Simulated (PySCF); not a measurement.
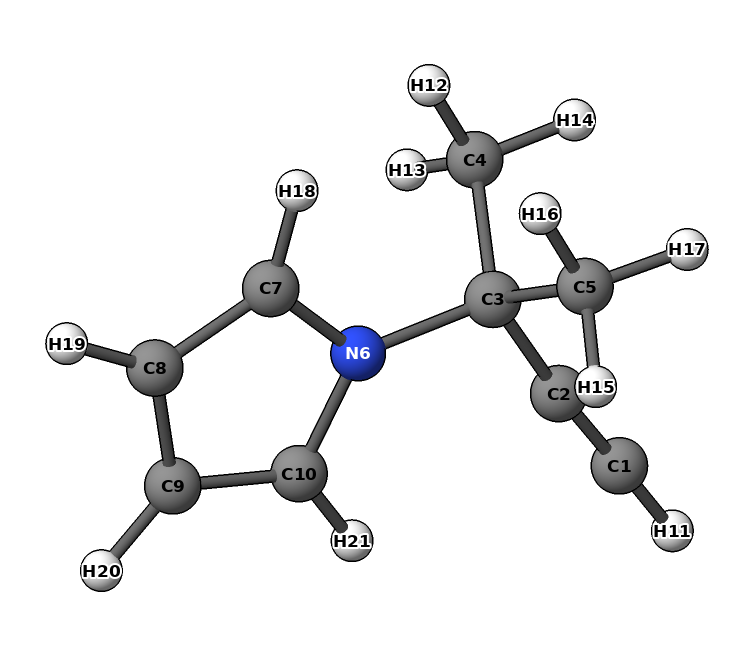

The questions are on isotropic NMR shieldings of the C atoms. Computed geometry: PBE0-D3(BJ)/def2-SVP optimisation. No frequency run is at hand to confirm it as a minimum. Method: GIAO ωB97X-D/pcSseg-1 NMR shielding, non-relativistic, gas phase (PySCF 2.14.0).

Which C atom is the most shielded (lowest chemical shift)?

Answer. C4, C5 (149.5 to 149.6 ppm).

Which C atom is the least shielded (highest chemical shift)?

Answer. C10 (59.6 ppm).

How wide is the range of C shifts?

Answer. 90.0 ppm.

Give the isotropic NMR shieldings of the C atoms atom by atom.

```tsv
atom	σ (ppm)
C1	102.4
C2	94.6
C3	131.9
C4	149.6
C5	149.5
C7	64.5
C8	67.0
C9	71.9
C10	59.6
```

Cost: the wB97X-D/pcSseg-1 NMR shielding run behind this (21 atoms in its input) took 62 s of wall time on one thread (processor not recorded).
